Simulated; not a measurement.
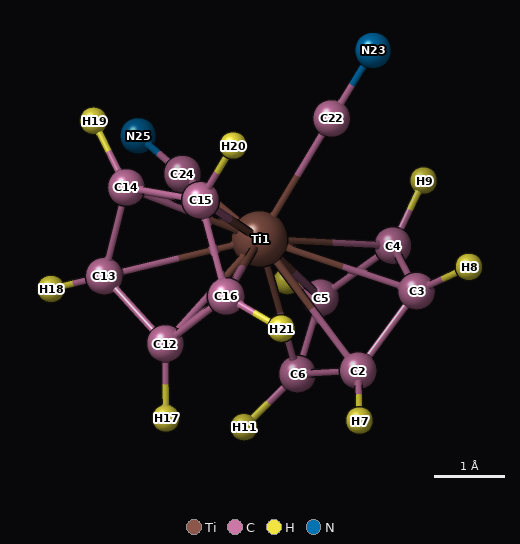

Figure 1. The structure of run 1 (ball-and-stick view, seen at a tilt; atoms are numbered from 1 in the order of the input). Sticks mark near contacts. Bond lengths as drawn: C–C 1.42 to 1.43 Å, C–H 1.09 to 1.10 Å, C–N 1.18 Å and C–Ti 2.10 to 2.39 Å.

## Two runs on C12H10N2Ti

System: C12H10N2Ti (TiCp2(CN)2), charge −1, multiplicity 2.
Method of run 1: UKS PBE-D4/def2-SVP.

The geometry: PBE-D4/def2-SVP start. Text and figures count atoms from 1; the logs count them from 0 in places.

The input, run 1:
```yaml
crystal:
  periodic: [false, false, false]
  atoms:
    - {symbol: Ti, position_ang: [0.305501, 0.034358, -0.000036]}
    - {symbol: C, position_ang: [-1.529523, 0.281117, 1.460977]}
    - {symbol: C, position_ang: [-0.523980, 1.174164, 1.917024]}
    - {symbol: C, position_ang: [0.599226, 0.397395, 2.337523]}
    - {symbol: C, position_ang: [0.281040, -0.976430, 2.152704]}
    - {symbol: C, position_ang: [-1.026066, -1.052772, 1.585848]}
    - {symbol: H, position_ang: [-2.517834, 0.564234, 1.080469]}
    - {symbol: H, position_ang: [-0.576719, 2.269426, 1.914370]}
    - {symbol: H, position_ang: [1.552796, 0.795832, 2.702681]}
    - {symbol: H, position_ang: [0.933032, -1.824624, 2.385513]}
    - {symbol: H, position_ang: [-1.557389, -1.975109, 1.321927]}
    - {symbol: C, position_ang: [-1.412809, -0.647868, -1.460668]}
    - {symbol: C, position_ang: [-0.218792, -1.256241, -1.930520]}
    - {symbol: C, position_ang: [0.672675, -0.219075, -2.342970]}
    - {symbol: C, position_ang: [0.021875, 1.029772, -2.142377]}
    - {symbol: C, position_ang: [-1.259739, 0.771221, -1.572810]}
    - {symbol: H, position_ang: [-2.297245, -1.173206, -1.081733]}
    - {symbol: H, position_ang: [0.003286, -2.329872, -1.941834]}
    - {symbol: H, position_ang: [1.694983, -0.361981, -2.711834]}
    - {symbol: H, position_ang: [0.441155, 2.016277, -2.365663]}
    - {symbol: H, position_ang: [-2.004348, 1.528509, -1.299732]}
    - {symbol: C, position_ang: [1.530393, 1.735193, -0.001538]}
    - {symbol: N, position_ang: [2.231574, 2.685335, 0.023004]}
    - {symbol: C, position_ang: [1.879403, -1.349532, -0.001016]}
    - {symbol: N, position_ang: [2.777486, -2.116111, -0.029290]}
basis:
  gaussian: {orbitals: def2-SVP}
total_charge: -1
magnetization: {spin_polarized: true, initial_magnetization: 1}
hamiltonian: {xc: pbe, dispersion: d4}
scf: {lower_state_search: "off"}
output: {orbitals: {seedname: orbitals}}
relax: {f_tol: 0.03, max_steps: 70}
```

Launched with:
```bash
dft run in.yaml --threads 2 --pin off --events-out ev --progress --plain --max-ram 32768MiB --backend cuda --devices 0, --max-vram 18GiB
```

Hardware: 2 CPU threads, shared host.

Output, shortened to warnings, some set-up lines, iterations and results (run 1):
```
[...]
mean field evaluation 1: about -38642.8846 eV, gradient 6.5e1 eV
mean field evaluation 2: about -38156.0010 eV, gradient 3.5e2 eV
mean field evaluation 4: about -38611.9283 eV, gradient 1.3e2 eV
mean field evaluation 8: about -38665.1370 eV, gradient 3.6e-1 eV
relax step   1: F+E_penalty+E_count = -38666.14312115 eV  Δ(F+E_penalty+E_count) = +0.000e0 eV  max|allowed force component| = 5.624e-1 eV/Å  Δτ_max = 0.0000 Å  (40 SCF …
[... 7 lines ...]
relax step   7: F+E_penalty+E_count = -38666.24590064 eV  Δ(F+E_penalty+E_count) = -1.366e-3 eV  max|allowed force component| = 5.878e-2 eV/Å  Δτ_max = 0.0282 Å  (23 SCF …
relax step   8: F+E_penalty+E_count = -38666.24700873 eV  Δ(F+E_penalty+E_count) = -1.108e-3 eV  max|allowed force component| = 6.389e-2 eV/Å  Δτ_max = 0.0619 Å  (24 SCF …
mean field evaluation 64: about -38665.4137 eV, gradient 1.1e0 eV
relax step   9: F+E_penalty+E_count = -38666.24777828 eV  Δ(F+E_penalty+E_count) = -7.696e-4 eV  max|allowed force component| = 3.036e-2 eV/Å  Δτ_max = 0.0204 Å  (25 SCF …
relax step  10: F+E_penalty+E_count = -38666.24797612 eV  Δ(F+E_penalty+E_count) = -1.978e-4 eV  max|allowed force component| = 1.407e-2 eV/Å  Δτ_max = 0.0120 Å  (26 SCF …
Total energy: -38666.24808443 eV, -1420.9584081784 hartree
Atom 0 at     0.275856     0.030594     0.000019 Å, force     0.006662     0.000692    -0.010269 eV/Å
Atom 1 at    -1.563928     0.067210     1.471784 Å, force     0.004308    -0.007713    -0.004137 eV/Å
Atom 2 at    -0.665860     1.096339     1.880063 Å, force     0.001923    -0.002630     0.005554 eV/Å
Atom 3 at     0.533645     0.462075     2.340905 Å, force    -0.004817    -0.006482    -0.003074 eV/Å
Atom 4 at     0.369417    -0.944042     2.217462 Å, force    -0.005751     0.007326    -0.005162 eV/Å
Atom 5 at    -0.918024    -1.196461     1.664305 Å, force     0.003430     0.009978     0.001262 eV/Å
Atom 6 at    -2.574137     0.221439     1.073975 Å, force     0.003547    -0.001356     0.001582 eV/Å
Atom 7 at    -0.840965     2.177513     1.832414 Å, force    -0.000256    -0.006070     0.000472 eV/Å
Atom 8 at     1.441620     0.976367     2.673237 Å, force    -0.004174    -0.002537    -0.001617 eV/Å
Atom 9 at     1.129682    -1.699312     2.442189 Å, force    -0.001767     0.003016    -0.001702 eV/Å
Atom 10 at    -1.329135    -2.182586     1.413996 Å, force     0.002010     0.004044     0.001851 eV/Å
Atom 11 at    -1.501949    -0.450097    -1.475644 Å, force     0.003058     0.008115     0.005855 eV/Å
Atom 12 at    -0.374702    -1.215476    -1.893045 Å, force    -0.001331     0.003076    -0.005855 eV/Å
Atom 13 at     0.627753    -0.294772    -2.341871 Å, force    -0.007570     0.006825     0.000751 eV/Å
Atom 14 at     0.114543     1.023965    -2.204119 Å, force    -0.003109    -0.010287     0.001847 eV/Å
Atom 15 at    -1.194547     0.937528    -1.652804 Å, force     0.005079    -0.008624     0.001297 eV/Å
Atom 16 at    -2.440281    -0.857748    -1.080627 Å, force     0.003055     0.002311    -0.001632 eV/Å
Atom 17 at    -0.272330    -2.306332    -1.857503 Å, force    -0.001649     0.006123    -0.000393 eV/Å
Atom 18 at     1.636388    -0.560363    -2.675928 Å, force    -0.005783     0.001643     0.001656 eV/Å
Atom 19 at     0.660629     1.948595    -2.418262 Å, force    -0.002011    -0.004526     0.000685 eV/Å
Atom 20 at    -1.840782     1.785269    -1.392110 Å, force     0.003042    -0.003307    -0.002021 eV/Å
Atom 21 at     1.624018     1.697141     0.030419 Å, force     0.001199    -0.004811     0.000011 eV/Å
Atom 22 at     2.304244     2.665664     0.062834 Å, force    -0.000308     0.003952    -0.000155 eV/Å
Atom 23 at     1.960468    -1.294502    -0.036651 Å, force    -0.000294     0.006288     0.014068 eV/Å
Atom 24 at     2.838358    -2.087994    -0.075019 Å, force     0.001505    -0.005044    -0.000874 eV/Å
Dipole moment:    -1.738464    -0.194512     0.004534 e Å
[...]
```

For run 2 the input was changed thus:
```diff
-total_charge: -1
+total_charge: 1
```

What does this change do to the results?

The total energies belong to different systems, so their difference says nothing on which is more stable or more accurate. The HOMO goes from 0.44 to −11.03 eV. The LUMO goes from 1.41 to −10.67 eV.

Output, shortened to warnings, some set-up lines, iterations and results (run 2):
```
[...]
mean field evaluation 1: about -38627.4724 eV, gradient 7.1e1 eV
mean field evaluation 2: about -38225.2681 eV, gradient 3.2e2 eV
mean field evaluation 4: about -38572.9931 eV, gradient 1.5e2 eV
mean field evaluation 8: about -38654.6072 eV, gradient 3.8e-1 eV
relax step   1: F+E_penalty+E_count = -38655.50849694 eV  Δ(F+E_penalty+E_count) = +0.000e0 eV  max|allowed force component| = 1.145e0 eV/Å  Δτ_max = 0.0000 Å  (49 SCF iters, …
[... 9 lines ...]
relax step   8: F+E_penalty+E_count = -38655.64594626 eV  Δ(F+E_penalty+E_count) = -9.027e-4 eV  max|allowed force component| = 6.206e-2 eV/Å  Δτ_max = 0.0345 Å  (33 SCF …
relax step   9: F+E_penalty+E_count = -38655.64699342 eV  Δ(F+E_penalty+E_count) = -1.047e-3 eV  max|allowed force component| = 3.063e-2 eV/Å  Δτ_max = 0.0553 Å  (31 SCF …
relax step  10: F+E_penalty+E_count = -38655.64740185 eV  Δ(F+E_penalty+E_count) = -4.084e-4 eV  max|allowed force component| = 3.515e-2 eV/Å  Δτ_max = 0.0298 Å  (32 SCF …
mean field evaluation 96: about -38654.7453 eV, gradient 1.4e-5 eV
relax step  11: F+E_penalty+E_count = -38655.64760023 eV  Δ(F+E_penalty+E_count) = -1.984e-4 eV  max|allowed force component| = 1.075e-2 eV/Å  Δτ_max = 0.0232 Å  (33 SCF …
Total energy: -38655.64768666 eV, -1420.5688507457 hartree
Atom 0 at     0.373717     0.043000    -0.000418 Å, force     0.004113     0.000239    -0.000332 eV/Å
Atom 1 at    -1.557820     0.090054     1.418369 Å, force    -0.000136     0.010753     0.004295 eV/Å
Atom 2 at    -0.667351     1.112863     1.855127 Å, force    -0.003951    -0.010032    -0.002009 eV/Å
Atom 3 at     0.516955     0.482586     2.330318 Å, force    -0.001007     0.002913     0.003072 eV/Å
Atom 4 at     0.372158    -0.948408     2.148282 Å, force    -0.008398     0.001015    -0.000261 eV/Å
Atom 5 at    -0.898389    -1.183912     1.571712 Å, force     0.006871    -0.002948    -0.001538 eV/Å
Atom 6 at    -2.594269     0.243455     1.092073 Å, force    -0.000764    -0.004936    -0.001730 eV/Å
Atom 7 at    -0.863041     2.192797     1.852679 Å, force    -0.000763     0.001897    -0.002060 eV/Å
Atom 8 at     1.384085     0.986856     2.777178 Å, force     0.000974    -0.005028    -0.000848 eV/Å
Atom 9 at     1.098776    -1.708110     2.460207 Å, force     0.006865     0.001573     0.000441 eV/Å
Atom 10 at    -1.327351    -2.166124     1.334169 Å, force    -0.003874     0.003462    -0.002158 eV/Å
Atom 11 at    -1.488802    -0.468918    -1.418079 Å, force     0.002933    -0.009178    -0.004131 eV/Å
Atom 12 at    -0.374872    -1.234625    -1.865999 Å, force    -0.006374     0.007919     0.001893 eV/Å
Atom 13 at     0.614926    -0.325594    -2.336331 Å, force    -0.000099    -0.003095    -0.003419 eV/Å
Atom 14 at     0.121174     1.022799    -2.140267 Å, force    -0.006195    -0.002989     0.000622 eV/Å
Atom 15 at    -1.166038     0.930954    -1.560669 Å, force     0.004137     0.003837     0.001463 eV/Å
Atom 16 at    -2.453722    -0.877249    -1.091844 Å, force    -0.001820     0.004843     0.001826 eV/Å
Atom 17 at    -0.296485    -2.329311    -1.873916 Å, force    -0.000138    -0.001167     0.002087 eV/Å
Atom 18 at     1.579630    -0.595361    -2.786543 Å, force    -0.001122     0.004767     0.001074 eV/Å
Atom 19 at     0.636689     1.941596    -2.444356 Å, force     0.006347    -0.000262    -0.000444 eV/Å
Atom 20 at    -1.825348     1.773745    -1.315275 Å, force    -0.002174    -0.004715     0.001765 eV/Å
Atom 21 at     1.610733     1.680224     0.032748 Å, force     0.002939    -0.007890    -0.000124 eV/Å
Atom 22 at     2.361869     2.598304     0.086421 Å, force    -0.000427     0.005841    -0.001346 eV/Å
Atom 23 at     1.951348    -1.269238    -0.034108 Å, force     0.000580     0.009012     0.000193 eV/Å
Atom 24 at     2.891408    -1.992371    -0.091460 Å, force     0.001483    -0.005830     0.001668 eV/Å
Dipole moment:    -1.484138    -0.171414     0.002827 e Å
[...]
```

The two runs side by side:

| quantity | run 1 | run 2 |
| --- | --- | --- |
| outcome | converged | converged |
| total energy (hartree) | −1420.958408 | −1420.568851 |
| HOMO (eV) | 0.44 | −11.03 |
| LUMO (eV) | 1.41 | −10.67 |
| ⟨S²⟩ | 0.754 | 0.754 |
| largest force (eV/Å) | 0.015 | 0.012 |
| basis functions | 277 | 277 |
| wall time (shared host) | 43 s | 54 s |

For run 1: The highest filled orbital lies above zero: either the extra electron isn't bound at this level, or the self-interaction error of the functional lifts the level.

Hardware used for the timed runs behind this: one NVIDIA H100 GPU, with 2 threads of AMD EPYC 7R13. The machines and some GPUs were shared, and the program was a development build.
